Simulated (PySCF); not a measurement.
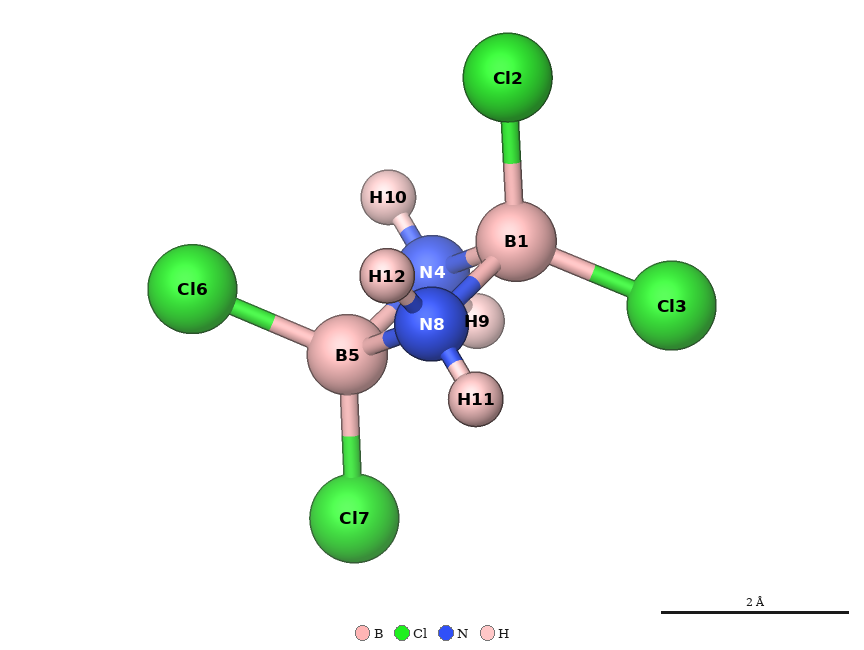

Orthographic view. Distant atoms are faded towards the background colour. Computed geometry: PBE0-D3(BJ)/def2-SVP optimisation. No frequency run is at hand to confirm it as a minimum.

Write a Z-matrix (Å, degrees) in the order of the atom numbers, with these reference atoms: 2 to 1; 3 to 1, 2; 4 to 1, 2, 3; 5 to 4, 1, 2; 6 to 5, 4, 1; 7 to 5, 4, 1; 8 to 5, 4, 1; 9 to 4, 5, 8; 10 to 4, 9, 1; 11 to 8, 5, 4; 12 to 8, 11, 1.

```
B  
Cl   1   1.816
Cl   1   1.816   2   115.9
N    1   1.589   2   111.6   3  -129.2
B    4   1.589   1    88.0   2  -114.0
Cl   5   1.817   4   111.6   1   113.9
Cl   5   1.816   4   111.7   1  -114.6
N    5   1.589   4    92.0   1    -0.3
H    4   1.020   5   114.6   8   115.7
H    4   1.019   9   109.7   1   130.1
H    8   1.020   5   114.4   4  -115.7
H    8   1.020  11   109.7   1  -130.3
```

Time and hardware: the PBE0-D3(BJ)/def2-SVP geometry optimisation behind this (12 atoms in its input) needed 95 s of wall time on one thread of Arm Neoverse V2, with a peak memory of 0.58 GiB. The host was shared, so the time is rough.
